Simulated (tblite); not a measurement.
C5H11BN2Si: geometry relaxation (part 1 of 4)

The run: geometry relaxation of C5H11BN2Si. Method and program: GFN2-xTB geometry optimisation, gas phase (tblite 0.8.0).

It belongs to a series of runs on one base structure; here: H on Si replaced by propynyl.

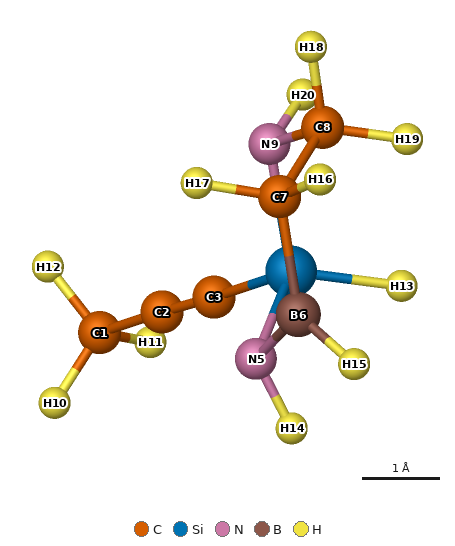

Fig. 1: The structure as given in the input (ball-and-stick view, seen at an oblique angle; atoms are numbered from 1 in the order of the input).

The input:
```
{"job": {"kind": "relax", "xc": "GFN2-xTB", "basis": "xTB"}, "charge": 0, "multiplicity": 1}
C      4.403000     0.274800    -0.964600
C      3.000600     0.209900    -0.520200
C      1.870400     0.142200    -0.133900
Si     0.137100     0.063400     0.414800
N     -0.479000    -1.615100     0.221200
B     -2.004200    -1.537700     0.292700
C     -2.789900    -0.448400    -0.577600
C     -2.295400     0.971000    -0.232100
N     -0.880000     1.147800    -0.576000
H      4.763000    -0.746100    -1.173900
H      5.015500     0.738200    -0.173200
H      4.447500     0.889700    -1.883600
H      0.043600     0.449000     1.848500
H     -0.139300    -2.178300     1.024100
H     -2.586100    -2.175300     1.096500
H     -3.878200    -0.530000    -0.338300
H     -2.630900    -0.656900    -1.649900
H     -2.905900     1.683000    -0.827900
H     -2.482700     1.198200     0.845700
H     -0.614400     2.131200    -0.315400
```

The first line tells a small driver script what to run in tblite; the rest is the geometry in Å.

Hardware: 1 CPU thread, shared host.

Launched with:
```bash
OMP_NUM_THREADS=1 python <driver script> task.json out
```

Output:
```
step      E/eV     max force
  0    -682.90147    3.182
  1    -683.17866    2.265
  2    -683.11880    5.984
  3    -683.40131    0.790
  4    -683.44337    0.577
  5    -683.51602    0.654
  6    -683.54333    0.594
  7    -683.61175    0.709
  8    -683.64446    0.595
  9    -683.67081    0.436
 10    -683.69241    0.367
 11    -683.71663    0.347
 12    -683.73786    0.420
 13    -683.75718    0.395
 14    -683.77358    0.245
 15    -683.78571    0.276
 16    -683.79583    0.282
 17    -683.80630    0.269
 18    -683.81560    0.263
 19    -683.82314    0.248
 20    -683.82971    0.225
 21    -683.83605    0.197
 22    -683.84338    0.229
 23    -683.85049    0.203
 24    -683.85641    0.213
 25    -683.86111    0.195
 26    -683.86602    0.170
 27    -683.87151    0.199
 28    -683.87665    0.185
 29    -683.87970    0.143
 30    -683.88169    0.099
 31    -683.88346    0.098
 32    -683.88526    0.116
 33    -683.88695    0.119
 34    -683.88841    0.098
 35    -683.88962    0.080
 36    -683.89071    0.113
 37    -683.89166    0.115
 38    -683.89246    0.074
 39    -683.89311    0.055
 40    -683.89369    0.061
 41    -683.89427    0.066
 42    -683.89492    0.066
 43    -683.89566    0.064
 44    -683.89645    0.059
 45    -683.89722    0.059
 46    -683.89802    0.061
 47    -683.89891    0.062
 48    -683.89988    0.075
 49    -683.90080    0.075
 50    -683.90160    0.059
 51    -683.90230    0.063
 52    -683.90291    0.057
 53    -683.90344    0.048
 54    -683.90392    0.047
 55    -683.90436    0.052
 56    -683.90479    0.055
 57    -683.90522    0.056
 58    -683.90564    0.046
 59    -683.90605    0.044
 60    -683.90641    0.047
 61    -683.90677    0.045
 62    -683.90714    0.053
 63    -683.90753    0.052
 64    -683.90789    0.041
 65    -683.90821    0.034
 66    -683.90850    0.035
 67    -683.90879    0.044
 68    -683.90907    0.044
 69    -683.90929    0.048
 70    -683.90944    0.028
 71    -683.90956    0.024
 72    -683.90969    0.031
 73    -683.90989    0.046
 74    -683.91022    0.074
 75    -683.91070    0.064
 76    -683.91129    0.078
 77    -683.91184    0.070
 78    -683.91230    0.047
 79    -683.91273    0.074
 80    -683.91324    0.064
 81    -683.91382    0.053
 82    -683.91429    0.052
 83    -683.91473    0.040
 84    -683.91516    0.049
 85    -683.91563    0.048
 86    -683.91612    0.049
 87    -683.91653    0.039
 88    -683.91680    0.034
 89    -683.91698    0.032
 90    -683.91714    0.025
 91    -683.91731    0.021
 92    -683.91745    0.019
 93    -683.91757    0.021
 94    -683.91766    0.018
 95    -683.91772    0.019
 96    -683.91781    0.023
 97    -683.91792    0.021
 98    -683.91803    0.020
 99    -683.91813    0.020
100    -683.91821    0.022
101    -683.91830    0.024
102    -683.91842    0.028
103    -683.91855    0.028
104    -683.91864    0.021
105    -683.91870    0.016
106    -683.91875    0.040
107    -683.91880    0.016
108    -683.91887    0.016
109    -683.91894    0.015
110    -683.91898    0.014
111    -683.91902    0.012
112    -683.91906    0.015
113    -683.91910    0.018
114    -683.91914    0.019
115    -683.91917    0.015
116    -683.91920    0.013
117    -683.91923    0.018
118    -683.91926    0.018
119    -683.91930    0.019
120    -683.91932    0.014
121    -683.91934    0.008
```

Trajectory as extended XYZ (Å, eV, eV/Å), 40 of the 122 frames kept, from step=0 to step=121:
```
20
Properties=species:S:1:pos:R:3:forces:R:3 step=0 energy=-682.90147
C     4.4030    0.2748   -0.9646   -0.6190   0.0740   0.0680
C     3.0006    0.2099   -0.5202    1.5860   0.0330  -0.4240
C     1.8704    0.1422   -0.1339   -0.3100  -0.0090  -0.0510
Si    0.1371    0.0634    0.4148   -1.0020  -0.3590  -0.5720
N    -0.4790   -1.6151    0.2212   -2.4570   1.1850   1.6380
B    -2.0042   -1.5377    0.2927    2.1640  -0.0510  -0.1560
C    -2.7899   -0.4484   -0.5776    0.1020  -0.5930   0.4970
C    -2.2954    0.9710   -0.2321   -0.4480   0.2560  -0.4600
N    -0.8800    1.1478   -0.5760    0.4730   0.2870   1.6180
H     4.7630   -0.7461   -1.1739   -0.0900   0.4750   0.0670
H     5.0155    0.7382   -0.1732   -0.2090  -0.2130  -0.3780
H     4.4475    0.8897   -1.8836    0.0940  -0.3420   0.4620
H     0.0436    0.4490    1.8485    0.0970  -0.0300  -0.0480
H    -0.1393   -2.1783    1.0241   -0.1180   0.2290  -1.0920
H    -2.5861   -2.1753    1.0965    0.1980  -0.1460  -0.1960
H    -3.8782   -0.5300   -0.3383    0.7020   0.2710  -0.4200
H    -2.6309   -0.6569   -1.6499   -0.1680   0.3490   0.3950
H    -2.9059    1.6830   -0.8279    0.3610  -0.0840   0.2290
H    -2.4827    1.1982    0.8457   -0.0290  -0.2260  -0.4890
H    -0.6144    2.1312   -0.3154   -0.3260  -1.1070  -0.6880
20
Properties=species:S:1:pos:R:3:forces:R:3 step=3 energy=-683.40131
C     4.3919    0.2767   -0.9632    0.0530  -0.0120   0.0190
C     3.0216    0.2085   -0.5229   -0.5970  -0.0640   0.2140
C     1.8765    0.1415   -0.1458    0.1230  -0.0510  -0.2630
Si    0.1130    0.0544    0.3968    0.5830   0.2200   0.2680
N    -0.5562   -1.5586    0.2919   -0.2500   0.6650   0.3450
B    -1.9596   -1.5425    0.2952   -0.6580   0.0190   0.2280
C    -2.7720   -0.4653   -0.5598    0.1840   0.1190   0.0510
C    -2.3058    0.9701   -0.2430    0.0300  -0.2120   0.1030
N    -0.8772    1.1385   -0.5139   -0.2740  -0.1520   0.1800
H     4.7598   -0.7268   -1.1716    0.0430  -0.0070  -0.0220
H     5.0077    0.7299   -0.1886    0.0570   0.0200   0.0110
H     4.4521    0.8775   -1.8677    0.0560   0.0290  -0.0620
H     0.0493    0.4451    1.8436    0.1610  -0.1060  -0.1070
H    -0.1429   -2.1718    0.9762    0.1880  -0.2630  -0.2080
H    -2.5714   -2.1820    1.0809    0.1460  -0.3030  -0.2210
H    -3.8504   -0.5204   -0.3545    0.2390   0.0300  -0.0830
H    -2.6383   -0.6418   -1.6321    0.0210   0.1040   0.0860
H    -2.8932    1.6854   -0.8249    0.1350   0.0750  -0.1420
H    -2.4876    1.1882    0.8231   -0.2550  -0.0900  -0.0810
H    -0.6224    2.1040   -0.3431    0.0160  -0.0220  -0.3150
20
Properties=species:S:1:pos:R:3:forces:R:3 step=6 energy=-683.54333
C     4.3870    0.2767   -0.9602    0.0820   0.0060  -0.0410
C     3.0152    0.2041   -0.5179    0.2290   0.0130  -0.1030
C     1.8673    0.1341   -0.1724    0.0570  -0.0320  -0.1840
Si    0.1454    0.0790    0.4195   -0.2820   0.1080   0.1800
N    -0.6029   -1.4843    0.3681    0.0570  -0.1950   0.1730
B    -1.9991   -1.5359    0.3165    0.2460   0.0820   0.1140
C    -2.7563   -0.4608   -0.5517   -0.2680   0.0570  -0.0910
C    -2.3098    0.9593   -0.2377   -0.0080   0.2360   0.0440
N    -0.8901    1.1202   -0.4739    0.2240   0.1280  -0.1570
H     4.7629   -0.7218   -1.1728    0.0190  -0.0740  -0.0060
H     5.0103    0.7293   -0.1918    0.0140   0.0310   0.0630
H     4.4584    0.8757   -1.8671   -0.0270   0.0260  -0.0180
H     0.0740    0.4356    1.8402    0.2700   0.1210   0.4150
H    -0.1307   -2.1871    0.9240   -0.0360   0.0590  -0.1640
H    -2.5610   -2.2310    1.0572   -0.2680  -0.5290  -0.0250
H    -3.8237   -0.5126   -0.3680   -0.3380   0.0250   0.0300
H    -2.6340   -0.6268   -1.6195    0.2010  -0.0600  -0.1330
H    -2.8704    1.6894   -0.8380    0.1230  -0.0800  -0.0700
H    -2.5222    1.1757    0.8136   -0.2740   0.0320   0.2200
H    -0.6254    2.0919   -0.3912   -0.0200   0.0470  -0.2460
20
Properties=species:S:1:pos:R:3:forces:R:3 step=9 energy=-683.67081
C     4.4009    0.2762   -0.9636   -0.0200  -0.0200  -0.0010
C     3.0259    0.2001   -0.5244   -0.1310  -0.0050  -0.0460
C     1.8601    0.1203   -0.2317   -0.0350   0.0280   0.0580
Si    0.1575    0.1194    0.4746    0.0300  -0.0920   0.0310
N    -0.6414   -1.4250    0.4743    0.0230  -0.0340  -0.2010
B    -2.0272   -1.5285    0.3663   -0.0860  -0.2250  -0.0550
C    -2.7737   -0.4482   -0.5487    0.0000  -0.1360   0.2270
C    -2.3142    0.9729   -0.2204   -0.0800  -0.0950  -0.0410
N    -0.8855    1.1198   -0.4502   -0.1180   0.0540   0.1780
H     4.7713   -0.7269   -1.1754    0.0520   0.0300   0.0030
H     5.0156    0.7330   -0.1868   -0.0120  -0.0300  -0.0400
H     4.4627    0.8785   -1.8705    0.0350  -0.0120   0.0220
H     0.1532    0.4486    1.9105    0.2670   0.1710   0.1880
H    -0.1203   -2.1989    0.8472    0.0350  -0.0450   0.2330
H    -2.5846   -2.3641    1.0063    0.0280   0.0830  -0.4270
H    -3.8502   -0.4982   -0.3827   -0.0990   0.0640  -0.1290
H    -2.5964   -0.6205   -1.6190    0.0300  -0.0900   0.2750
H    -2.8283    1.6886   -0.8671   -0.0900   0.0870   0.0240
H    -2.6024    1.1707    0.8287    0.1290   0.1810  -0.1650
H    -0.6282    2.0929   -0.4907    0.0420   0.0880  -0.1330
20
Properties=species:S:1:pos:R:3:forces:R:3 step=12 energy=-683.73786
C     4.4028    0.2730   -0.9663   -0.1510  -0.0060   0.0100
C     3.0187    0.1981   -0.5383   -0.1190  -0.0350   0.0060
C     1.8507    0.1194   -0.2460   -0.0210   0.0360   0.1280
Si    0.1565    0.1262    0.5060    0.0470   0.1020   0.1540
N    -0.6461   -1.4263    0.4860   -0.0760   0.0890   0.0040
B    -2.0355   -1.5523    0.3727    0.0970   0.1860  -0.2700
C    -2.7909   -0.4577   -0.5180    0.0340   0.1970  -0.0030
C    -2.3269    0.9747   -0.2184    0.0330   0.0720   0.0000
N    -0.8911    1.1331   -0.4193    0.0330  -0.0700   0.1850
H     4.7830   -0.7269   -1.1761    0.0010   0.0230  -0.0030
H     5.0153    0.7305   -0.1884   -0.0510  -0.0220  -0.0040
H     4.4691    0.8787   -1.8698    0.0410  -0.0130  -0.0140
H     0.2332    0.4836    1.9730    0.1200  -0.0510  -0.3990
H    -0.1167   -2.2013    0.8532   -0.0210   0.0300   0.1650
H    -2.6004   -2.4207    0.9214   -0.0240  -0.1910  -0.1470
H    -3.8840   -0.4835   -0.4059    0.2470  -0.0290  -0.0150
H    -2.5721   -0.6381   -1.5788   -0.0470  -0.1260   0.1740
H    -2.8260    1.6961   -0.8755   -0.0980  -0.0880   0.0000
H    -2.6190    1.2013    0.8177    0.0350   0.1540   0.0060
H    -0.6255    2.1028   -0.5523   -0.0790  -0.2580   0.0220
20
Properties=species:S:1:pos:R:3:forces:R:3 step=16 energy=-683.79583
C     4.3847    0.2693   -0.9691    0.0510  -0.0010  -0.0280
C     2.9987    0.1903   -0.5503    0.0070  -0.0010   0.0030
C     1.8360    0.1244   -0.2364    0.0880   0.0080   0.0200
Si    0.1619    0.1391    0.5476   -0.0270  -0.0910  -0.2150
N    -0.6567   -1.4070    0.5181    0.0040   0.0050   0.1270
B    -2.0361   -1.5577    0.3509   -0.0210  -0.0570   0.1120
C    -2.7903   -0.4376   -0.4883    0.0560  -0.1020  -0.0510
C    -2.3334    0.9916   -0.2094   -0.0360   0.0170   0.0840
N    -0.8969    1.1306   -0.3616   -0.0740  -0.0600  -0.1390
H     4.7882   -0.7217   -1.1769   -0.0950  -0.0510  -0.0040
H     4.9992    0.7237   -0.1906   -0.1110   0.0150   0.0610
H     4.4788    0.8751   -1.8702   -0.0720   0.0060  -0.0270
H     0.3274    0.5062    1.9670    0.0330   0.0120   0.1010
H    -0.1271   -2.1865    0.8785   -0.0430   0.0400   0.1220
H    -2.6042   -2.4960    0.8003    0.1590   0.0470  -0.2280
H    -3.8773   -0.4743   -0.4232   -0.0520  -0.0110   0.1730
H    -2.5550   -0.6722   -1.5275    0.0470   0.0650  -0.1860
H    -2.8359    1.6891   -0.8880    0.0590  -0.0070  -0.0600
H    -2.6347    1.2565    0.8115   -0.0990   0.0760   0.1160
H    -0.6324    2.0679   -0.6058    0.1260   0.0920   0.0170
20
Properties=species:S:1:pos:R:3:forces:R:3 step=19 energy=-683.82314
C     4.3796    0.2672   -0.9743   -0.0110  -0.0100   0.0070
C     2.9950    0.1860   -0.5573    0.0070   0.0140  -0.0260
C     1.8374    0.1271   -0.2288   -0.0020  -0.0310  -0.0540
Si    0.1628    0.1400    0.5472    0.0230   0.0880   0.0490
N    -0.6667   -1.3935    0.5614   -0.0410   0.0000   0.0410
B    -2.0347   -1.5607    0.3518    0.0050   0.0380  -0.0950
C    -2.7850   -0.4341   -0.4833   -0.0540  -0.0320   0.0450
C    -2.3416    1.0039   -0.1931   -0.0300  -0.1280  -0.1120
N    -0.9054    1.1271   -0.3545    0.0070   0.0360  -0.0350
H     4.7758   -0.7272   -1.1782   -0.0300  -0.0210  -0.0060
H     4.9738    0.7228   -0.1817   -0.0080   0.0060   0.0030
H     4.4728    0.8740   -1.8751   -0.0370  -0.0060   0.0040
H     0.3801    0.5149    1.9664   -0.0420  -0.0040   0.0000
H    -0.1384   -2.1736    0.9093    0.0700  -0.1020   0.1970
H    -2.5839   -2.5388    0.7065    0.0590  -0.0520  -0.0830
H    -3.8741   -0.4734   -0.4042    0.0360  -0.0450   0.0470
H    -2.5406   -0.6772   -1.5285   -0.0770   0.2100   0.1080
H    -2.8305    1.6811   -0.9033    0.0250   0.0420   0.0520
H    -2.6611    1.2940    0.8257    0.0390  -0.0760  -0.1780
H    -0.6205    2.0511   -0.6292    0.0620   0.0720   0.0370
20
Properties=species:S:1:pos:R:3:forces:R:3 step=22 energy=-683.84338
C     4.3726    0.2638   -0.9782   -0.0240  -0.0020   0.0030
C     2.9895    0.1847   -0.5675   -0.0670  -0.0040   0.0100
C     1.8372    0.1261   -0.2243   -0.1020  -0.0380  -0.0870
Si    0.1622    0.1459    0.5489   -0.0150  -0.0210   0.1240
N    -0.6679   -1.3934    0.5951    0.1130   0.0160   0.1110
B    -2.0254   -1.5649    0.3338    0.1390  -0.0870  -0.0250
C    -2.7866   -0.4348   -0.4711    0.0320   0.1180   0.0020
C    -2.3486    1.0016   -0.1968    0.1570   0.1640  -0.0310
N    -0.9093    1.1288   -0.3566    0.1240  -0.0300   0.0110
H     4.7599   -0.7347   -1.1800    0.0310   0.0210   0.0000
H     4.9499    0.7220   -0.1747    0.0710  -0.0180  -0.0540
H     4.4617    0.8718   -1.8783    0.0260  -0.0100   0.0080
H     0.4136    0.5238    1.9628   -0.0920   0.0110  -0.0010
H    -0.1443   -2.1691    0.9778   -0.0780   0.1180   0.0280
H    -2.5555   -2.5727    0.6103   -0.0230  -0.1290  -0.0010
H    -3.8704   -0.4820   -0.3779   -0.0710  -0.0530   0.0190
H    -2.5441   -0.6524   -1.5160   -0.1150   0.0480  -0.0840
H    -2.8290    1.6807   -0.9078   -0.0360   0.0240  -0.0640
H    -2.6688    1.3171    0.8102    0.0310  -0.1120  -0.0220
H    -0.6021    2.0484   -0.6331   -0.0980  -0.0140   0.0540
```

The GFN2-xTB geometry optimisation behind this (20 atoms in its input) took 1.8 s of wall time on one thread of Arm Neoverse N1, with a peak memory of 0.18 GiB. The machine was shared, so the time is rough.
